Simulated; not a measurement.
# Run report: TaS$_{2}$, geometry relaxation (part 1 of 2)

- system: TaS$_{2}$ (slab, 6 atoms in the cell)
- method: DFT PBE+D3(BJ), scalar-relativistic, plane waves, PAW, no spin polarisation

The input holds or restrains some coordinates. Forces given for the steps count only the free coordinates.

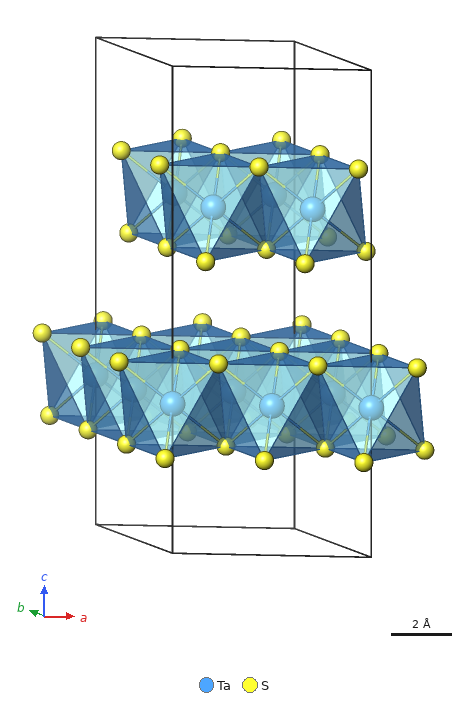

**Figure 1.** The structure as given in the input (polyhedral view of the 2 × 2 repeat of the cell, with the vacuum cut short, seen slightly off an axis; polyhedra are completed across the faces of the cell). An atom can appear more than once, as a periodic image.

### The input
```yaml
crystal:
  lattice:
    - [3.3438574903, 0.0, 0.0]
    - [-1.6719287451, 2.8958655332, 0.0]
    - [0.0, 0.0, 23.6691225099]
  atoms:
    - { symbol: Ta, position: [0.0, 0.0, 0.2553786609] }
    - { symbol: S, position: [0.3333333333, 0.6666666667, 0.3202603833] }
    - { symbol: S, position: [0.6666666667, 0.3333333333, 0.1901211166] }
    - { symbol: Ta, position: [-0.3333333333, 0.6666666667, 0.5240812822] }
    - { symbol: S, position: [0.0, 1.3333333333, 0.5893385758] }
    - { symbol: S, position: [0.3333333333, 1.0, 0.4592010099] }
basis:
  ecutwfc: 420
kpoints:
  mp_grid: { grid: [12, 12, 1] }
hamiltonian:
  xc: pbe
  dispersion: d3bj
scf:
  occupations: { method: gaussian, width: 0.1 }
output:
  forces: true
  eigenvalues: true
relax:
  adjacent_minimum: "off"
  f_tol: 0.003
  max_steps: 20
  constraints: [{ site: 2 }, { sites: [0, 1, 3, 4, 5], fix: xy }]
efield:
  axis: 3
  dipole_correction: true
  ramp_width: 0.04
```

Launched with:
```bash
dft run input.yaml --threads 1 --pin off --max-ram 3072MiB --backend cpu --events-out ev --progress --plain --runs-dir out
```

### Output
```
Engine: dft, x86_64-unknown-linux-gnu
Pseudopotentials: kind: paw
Pseudopotential: Ta, paw, valence charge 13, recommended cutoff 420 eV (normal), Ta.paw
Pseudopotential: S, paw, valence charge 6, recommended cutoff 420 eV (normal), S.paw
Functional definition: PBE
  parameter kappa = 0.804
  parameter beta = 0.06672455060314922
  exchange = pbe_x(kappa = kappa, mu = beta*pi^2/3)
  correlation = pbe_c(beta = beta)
Crystal: 6 atoms, lattice volume = 229.197 Å³
Basis set: ecut = 420 eV, 4555 PW (Γ), exchange–correlation on 48×48×320 points (8 copies of the dense FFT grid, shifted against one another)
Bands: 31, of which v1, the nominal top of the filled ones, is band 25 counted from 1 (24 counted from 0)
Symmetry: 1 space group operations
k-points: 74 of 144 (time reversal used)
Non-local potential: Ta, projectors of the file, l = 0: 3, l = 1: 2, l = 2: 2, l = 3: 1
Non-local potential: S, projectors of the file, l = 0: 2, l = 1: 2, l = 2: 2
PAW form: soft (Blöchl's): semilocal exchange-correlation on the pseudo side does not see the compensation charge
PAW one-centre angular grid: Ta, 590 points (default); XC on 64 Gauss nodes
PAW one-centre angular grid: S, 110 points (default); XC on 64 Gauss nodes
Initial density: superposition of atomic densities (neutral atoms: chi_scale 0, normalization atom), corrected by the library's trained network
Initial wavefunctions: pseudopotential atomic-orbital guess
Functional: x = pbe(κ = 0.804, μ = 0.2195149727645171), c = pbe(β = 0.06672455060314922)
SCF iter   1: F=—  HF=-23480.951984 eV  |F-HF|=—  |Δ(HF+E_count)|=         —  Δρ=1.57e-3  dr2=7.58e-3  ethr=1.77e-3  p=-0.000 e·Å  D=-1.36e-5 V/Å  ΔV_dip=0.00 eV  dr2_dipole=2.13e-7  V_vac-E_F(+/−)=5.34/5.35 eV  ⟨swp⟩=7.6  Hψ=11708  notcnv=0  defer=4
efield: sawtooth ramp at fractional position 0.8697 (placed from the atoms, in the widest stretch of the axis that holds none; the zero of the levels goes with the place), width 0.0400; the density the first Hamiltonian is built on has a dipole p = -0.000 e·Å; the dipole correction subtracts the counter field D = -1.36e-5 V/Å, which shifts the + side's vacuum level by +0.00 eV against the − side's; the planar-averaged density in the ramp window peaks in size at 7.6e-5 e/Å³
preconditioner: auto → LDOS  [metal: Δε(μ)=0.043 eV  Ē_g=7.915 eV  σ=0.100 eV  W_gap=0.23  n_scr=14 (ndim 8)  ℏωp=14.3 eV  f_vac=0.464  D(μ)=3.06/eV (n_scr^D=10)  β→1.0]
SCF iter   2: F=—  HF=-23480.952473 eV  |F-HF|=—  |Δ(HF+E_count)|=   4.90e-4  Δρ=7.08e-4  dr2=1.91e-3  ethr=1.52e-5  p=0.000 e·Å  D=6.00e-5 V/Å  ΔV_dip=-0.00 eV  dr2_dipole=1.25e-6  V_vac-E_F(+/−)=5.09/5.09 eV  ⟨swp⟩=3.0  Hψ=5236  notcnv=0  defer=6
SCF iter   3: F=—  HF=-23480.952131 eV  |F-HF|=—  |Δ(HF+E_count)|=   3.42e-4  Δρ=2.83e-4  dr2=2.82e-4  ethr=3.82e-6  p=0.000 e·Å  D=2.03e-5 V/Å  ΔV_dip=-0.00 eV  dr2_dipole=2.26e-7  V_vac-E_F(+/−)=5.06/5.06 eV  ⟨swp⟩=2.0  Hψ=3485  notcnv=0  defer=6
SCF iter   4: F=—  HF=-23480.952083 eV  |F-HF|=—  |Δ(HF+E_count)|=   4.85e-5  Δρ=7.07e-5  dr2=1.73e-5  ethr=5.65e-7  p=-0.000 e·Å  D=-1.05e-6 V/Å  ΔV_dip=0.00 eV  dr2_dipole=1.30e-8  V_vac-E_F(+/−)=5.06/5.06 eV  ⟨swp⟩=2.1  Hψ=3469  notcnv=0  defer=6
SCF iter   5: F=—  HF=-23480.951848 eV  |F-HF|=—  |Δ(HF+E_count)|=   2.35e-4  Δρ=1.75e-5  dr2=9.39e-7  ethr=3.46e-8  p=0.000 e·Å  D=9.92e-7 V/Å  ΔV_dip=-0.00 eV  dr2_dipole=5.08e-10  V_vac-E_F(+/−)=5.06/5.06 eV  ⟨swp⟩=2.6  Hψ=4295  notcnv=0  defer=6
SCF iter   6: F=-23480.951848 eV  HF=-23480.951848 eV  |F-HF|=1.21e-8  |Δ(HF+E_count)|=   6.75e-8  Δρ=2.71e-6  dr2=2.23e-8  ethr=4.50e-10  p=-0.000 e·Å  D=-1.07e-6 V/Å  ΔV_dip=0.00 eV  dr2_dipole=1.14e-10  V_vac-E_F(+/−)=5.06/5.06 eV  ⟨swp⟩=12.7  Hψ=12012  notcnv=0
SCF 1 converged in 6 iterations: F = -23480.951848 eV  dr2 = 2.23e-8
  greatest PAW one-centre occupation: 0.999 electrons in one spin orbital (limit 2), on the Ta atom at site 3 (counted from 0), in its partial waves of l = 0
relax step   1: F+E_penalty+E_count = -23480.95184809 eV  Δ(F+E_penalty+E_count) = +0.000e0 eV  max|allowed force component| = 9.626e-2 eV/Å  Δτ_max = 0.0000 Å  (6 SCF iters, dr2 threshold 2.25e-7 eV, accepted)
Initial density: handed on by an earlier stage of this run
Initial wavefunctions: those handed on with the density
iter 1 solved again at ethr=3.62e-4 eV; its pass at ethr=3.10e-3 eV (dr2=1.81e-1 eV) is discarded
SCF iter   1: F=—  HF=-23480.992186 eV  |F-HF|=—  |Δ(HF+E_count)|=         —  Δρ=8.89e-3  dr2=1.76e-1  ethr=3.62e-4  p=-0.000 e·Å  D=-2.35e-6 V/Å  ΔV_dip=0.00 eV  dr2_dipole=1.39e-2  V_vac-E_F(+/−)=5.06/5.06 eV  ⟨swp⟩=1.5  Hψ=10991  notcnv=0  defer=71
efield: sawtooth ramp at fractional position 0.8697 (handed on by an earlier solve), width 0.0400; the density the first Hamiltonian is built on has a dipole p = -0.000 e·Å; the dipole correction subtracts the counter field D = -2.35e-6 V/Å, which shifts the + side's vacuum level by +0.00 eV against the − side's; the planar-averaged density in the ramp window peaks in size at 3.1e-6 e/Å³
preconditioner: auto → LDOS  [metal: Δε(μ)=0.005 eV  Ē_g=7.924 eV  σ=0.100 eV  W_gap=0.03  n_scr=14 (ndim 8)  ℏωp=14.3 eV  f_vac=0.474  D(μ)=3.02/eV (n_scr^D=10)  β→1.0]
SCF iter   2: F=—  HF=-23480.969318 eV  |F-HF|=—  |Δ(HF+E_count)|=   2.29e-2  Δρ=2.47e-3  dr2=1.99e-2  ethr=3.53e-4  p=0.003 e·Å  D=2.39e-3 V/Å  ΔV_dip=-0.06 eV  dr2_dipole=6.75e-7  V_vac-E_F(+/−)=5.03/5.08 eV  ⟨swp⟩=2.0  Hψ=4204  notcnv=0  defer=71
SCF iter   3: F=—  HF=-23480.965350 eV  |F-HF|=—  |Δ(HF+E_count)|=   3.97e-3  Δρ=8.74e-4  dr2=3.06e-3  ethr=3.97e-5  p=-0.001 e·Å  D=-7.96e-4 V/Å  ΔV_dip=0.02 eV  dr2_dipole=1.67e-4  V_vac-E_F(+/−)=5.10/5.08 eV  ⟨swp⟩=2.1  Hψ=3890  notcnv=0  defer=71
SCF iter   4: F=—  HF=-23480.964393 eV  |F-HF|=—  |Δ(HF+E_count)|=   9.57e-4  Δρ=1.63e-4  dr2=1.27e-4  ethr=6.12e-6  p=0.000 e·Å  D=2.13e-4 V/Å  ΔV_dip=-0.01 eV  dr2_dipole=2.50e-5  V_vac-E_F(+/−)=5.08/5.08 eV  ⟨swp⟩=2.2  Hψ=3886  notcnv=0  defer=71
SCF iter   5: F=—  HF=-23480.964184 eV  |F-HF|=—  |Δ(HF+E_count)|=   2.09e-4  Δρ=4.35e-5  dr2=9.42e-6  ethr=2.54e-7  p=0.000 e·Å  D=1.96e-4 V/Å  ΔV_dip=-0.00 eV  dr2_dipole=2.53e-6  V_vac-E_F(+/−)=5.08/5.08 eV  ⟨swp⟩=2.3  Hψ=3990  notcnv=0  defer=76
iter 6 did not close the SCF: its close was put off until two iterations running show no level that it waits for move by more than its bar (scf_convergence_deferred on its scf_iter line)
SCF iter   6: F=-23480.964184 eV  HF=-23480.964184 eV  |F-HF|=1.35e-7  |Δ(HF+E_count)|=   4.87e-7  Δρ=8.23e-6  dr2=1.77e-7  ethr=1.16e-9  p=0.000 e·Å  D=3.07e-4 V/Å  ΔV_dip=-0.01 eV  dr2_dipole=7.92e-8  V_vac-E_F(+/−)=5.08/5.08 eV  ⟨swp⟩=12.6  Hψ=13732  notcnv=0
iter 7 did not close the SCF: its close was put off until two iterations running show no level that it waits for move by more than its bar (scf_convergence_deferred on its scf_iter line)
SCF iter   7: F=-23480.964185 eV  HF=-23480.964185 eV  |F-HF|=2.67e-8  |Δ(HF+E_count)|=   3.04e-7  Δρ=1.86e-6  dr2=8.56e-9  ethr=3.54e-10  p=0.000 e·Å  D=3.29e-4 V/Å  ΔV_dip=-0.01 eV  dr2_dipole=4.72e-10  V_vac-E_F(+/−)=5.08/5.09 eV  ⟨swp⟩=3.0  Hψ=8097  notcnv=0
SCF iter   8: F=-23480.964185 eV  HF=-23480.964185 eV  |F-HF|=6.82e-9  |Δ(HF+E_count)|=   2.46e-8  Δρ=6.19e-7  dr2=6.55e-10  ethr=1.71e-11  p=0.000 e·Å  D=3.29e-4 V/Å  ΔV_dip=-0.01 eV  dr2_dipole=2.45e-12  V_vac-E_F(+/−)=5.08/5.09 eV  ⟨swp⟩=2.0  Hψ=6619  notcnv=0
SCF 2 converged in 8 iterations: F = -23480.964185 eV  dr2 = 6.55e-10
relax step   2: F+E_penalty+E_count = -23480.96418468 eV  Δ(F+E_penalty+E_count) = -1.234e-2 eV  max|allowed force component| = 1.311e-1 eV/Å  Δτ_max = 0.1902 Å  (8 SCF iters, dr2 threshold 5.79e-7 eV, accepted)
SCF iter   1: F=—  HF=-23480.973825 eV  |F-HF|=—  |Δ(HF+E_count)|=         —  Δρ=4.15e-3  dr2=4.41e-2  ethr=7.41e-4  p=0.000 e·Å  D=3.31e-4 V/Å  ΔV_dip=-0.01 eV  dr2_dipole=8.80e-3  V_vac-E_F(+/−)=5.08/5.09 eV  ⟨swp⟩=4.5  Hψ=6695  notcnv=0  defer=79
efield: sawtooth ramp at fractional position 0.8697 (handed on by an earlier solve), width 0.0400; the density the first Hamiltonian is built on has a dipole p = 0.000 e·Å; the dipole correction subtracts the counter field D = 3.31e-4 V/Å, which shifts the + side's vacuum level by -0.01 eV against the − side's; the planar-averaged density in the ramp window peaks in size at 3.1e-7 e/Å³
preconditioner: auto → LDOS  [metal: Δε(μ)=0.016 eV  Ē_g=7.928 eV  σ=0.100 eV  W_gap=0.09  n_scr=14 (ndim 8)  ℏωp=14.3 eV  f_vac=0.477  D(μ)=2.99/eV (n_scr^D=10)  β→1.0]
SCF iter   2: F=—  HF=-23480.967903 eV  |F-HF|=—  |Δ(HF+E_count)|=   5.92e-3  Δρ=1.14e-3  dr2=7.38e-3  ethr=8.83e-5  p=0.003 e·Å  D=1.98e-3 V/Å  ΔV_dip=-0.05 eV  dr2_dipole=2.34e-3  V_vac-E_F(+/−)=5.04/5.09 eV  ⟨swp⟩=2.6  Hψ=4737  notcnv=0  defer=79
SCF iter   3: F=—  HF=-23480.967003 eV  |F-HF|=—  |Δ(HF+E_count)|=   9.01e-4  Δρ=3.37e-4  dr2=5.45e-4  ethr=1.48e-5  p=0.000 e·Å  D=2.51e-6 V/Å  ΔV_dip=-0.00 eV  dr2_dipole=2.58e-5  V_vac-E_F(+/−)=5.09/5.09 eV  ⟨swp⟩=2.0  Hψ=3925  notcnv=0  defer=79
SCF iter   4: F=—  HF=-23480.966639 eV  |F-HF|=—  |Δ(HF+E_count)|=   3.64e-4  Δρ=9.91e-5  dr2=3.68e-5  ethr=1.09e-6  p=0.000 e·Å  D=2.97e-4 V/Å  ΔV_dip=-0.01 eV  dr2_dipole=5.08e-6  V_vac-E_F(+/−)=5.08/5.08 eV  ⟨swp⟩=2.2  Hψ=3961  notcnv=0  defer=79
SCF iter   5: F=—  HF=-23480.966639 eV  |F-HF|=—  |Δ(HF+E_count)|=   2.85e-7  Δρ=2.23e-5  dr2=1.08e-6  ethr=7.36e-8  p=0.000 e·Å  D=9.23e-5 V/Å  ΔV_dip=-0.00 eV  dr2_dipole=5.95e-9  V_vac-E_F(+/−)=5.08/5.08 eV  ⟨swp⟩=2.8  Hψ=4781  notcnv=0  defer=79
SCF iter   6: F=-23480.966639 eV  HF=-23480.966639 eV  |F-HF|=8.91e-8  |Δ(HF+E_count)|=   3.70e-7  Δρ=5.01e-6  dr2=6.65e-8  ethr=2.15e-9  p=0.000 e·Å  D=9.99e-5 V/Å  ΔV_dip=-0.00 eV  dr2_dipole=2.38e-8  V_vac-E_F(+/−)=5.08/5.08 eV  ⟨swp⟩=13.5  Hψ=11620  notcnv=0
SCF 3 converged in 6 iterations: F = -23480.966639 eV  dr2 = 6.65e-8
relax step   3: F+E_penalty+E_count = -23480.96663919 eV  Δ(F+E_penalty+E_count) = -2.455e-3 eV  max|allowed force component| = 4.798e-2 eV/Å  Δτ_max = 0.0874 Å  (6 SCF iters, dr2 threshold 1.07e-6 eV, accepted)
SCF iter   1: F=—  HF=-23480.967142 eV  |F-HF|=—  |Δ(HF+E_count)|=         —  Δρ=4.79e-4  dr2=5.37e-4  ethr=1.24e-5  p=0.000 e·Å  D=1.00e-4 V/Å  ΔV_dip=-0.00 eV  dr2_dipole=4.45e-6  V_vac-E_F(+/−)=5.08/5.08 eV  ⟨swp⟩=2.2  Hψ=4820  notcnv=0  defer=73
efield: sawtooth ramp at fractional position 0.8697 (handed on by an earlier solve), width 0.0400; the density the first Hamiltonian is built on has a dipole p = 0.000 e·Å; the dipole correction subtracts the counter field D = 1.00e-4 V/Å, which shifts the + side's vacuum level by -0.00 eV against the − side's; the planar-averaged density in the ramp window peaks in size at 4.7e-7 e/Å³
preconditioner: auto → LDOS  [metal: Δε(μ)=0.013 eV  Ē_g=7.930 eV  σ=0.100 eV  W_gap=0.08  n_scr=14 (ndim 8)  ℏωp=14.3 eV  f_vac=0.476  D(μ)=2.99/eV (n_scr^D=10)  β→1.0]
SCF iter   2: F=—  HF=-23480.967049 eV  |F-HF|=—  |Δ(HF+E_count)|=   9.32e-5  Δρ=1.37e-4  dr2=7.31e-5  ethr=1.07e-6  p=-0.000 e·Å  D=-1.91e-4 V/Å  ΔV_dip=0.00 eV  dr2_dipole=3.57e-7  V_vac-E_F(+/−)=5.08/5.08 eV  ⟨swp⟩=2.8  Hψ=5113  notcnv=0  defer=73
SCF iter   3: F=—  HF=-23480.966807 eV  |F-HF|=—  |Δ(HF+E_count)|=   2.42e-4  Δρ=4.59e-5  dr2=8.87e-6  ethr=1.46e-7  p=0.000 e·Å  D=2.66e-5 V/Å  ΔV_dip=-0.00 eV  dr2_dipole=1.12e-7  V_vac-E_F(+/−)=5.08/5.08 eV  ⟨swp⟩=2.0  Hψ=3863  notcnv=0  defer=73
SCF iter   4: F=—  HF=-23480.966805 eV  |F-HF|=—  |Δ(HF+E_count)|=   2.09e-6  Δρ=8.31e-6  dr2=3.28e-7  ethr=1.77e-8  p=-0.000 e·Å  D=-2.57e-6 V/Å  ΔV_dip=0.00 eV  dr2_dipole=8.64e-9  V_vac-E_F(+/−)=5.08/5.08 eV  ⟨swp⟩=2.0  Hψ=3858  notcnv=0  defer=73
SCF iter   5: F=-23480.966805 eV  HF=-23480.966805 eV  |F-HF|=9.68e-9  |Δ(HF+E_count)|=   6.00e-8  Δρ=2.37e-6  dr2=1.97e-8  ethr=6.17e-10  p=0.000 e·Å  D=5.87e-7 V/Å  ΔV_dip=-0.00 eV  dr2_dipole=2.87e-10  V_vac-E_F(+/−)=5.08/5.08 eV  ⟨swp⟩=11.0  Hψ=10902  notcnv=0
SCF 4 converged in 5 iterations: F = -23480.966805 eV  dr2 = 1.97e-8
  greatest PAW one-centre occupation: 0.999 electrons in one spin orbital (limit 2), on the Ta atom at site 0 (counted from 0), in its partial waves of l = 0
relax step   4: F+E_penalty+E_count = -23480.96680462 eV  Δ(F+E_penalty+E_count) = -1.654e-4 eV  max|allowed force component| = 5.582e-3 eV/Å  Δτ_max = 0.0110 Å  (5 SCF iters, dr2 threshold 3.08e-7 eV, accepted)
```

Run time: the PBE+D3(BJ) relaxation behind this (6 atoms in its input) took 3.7 min of wall time on one thread of Intel Xeon Platinum 8259CL (Skylake/Cascade Lake), with a peak memory of 0.72 GiB. The host was shared, and the program was a development build.
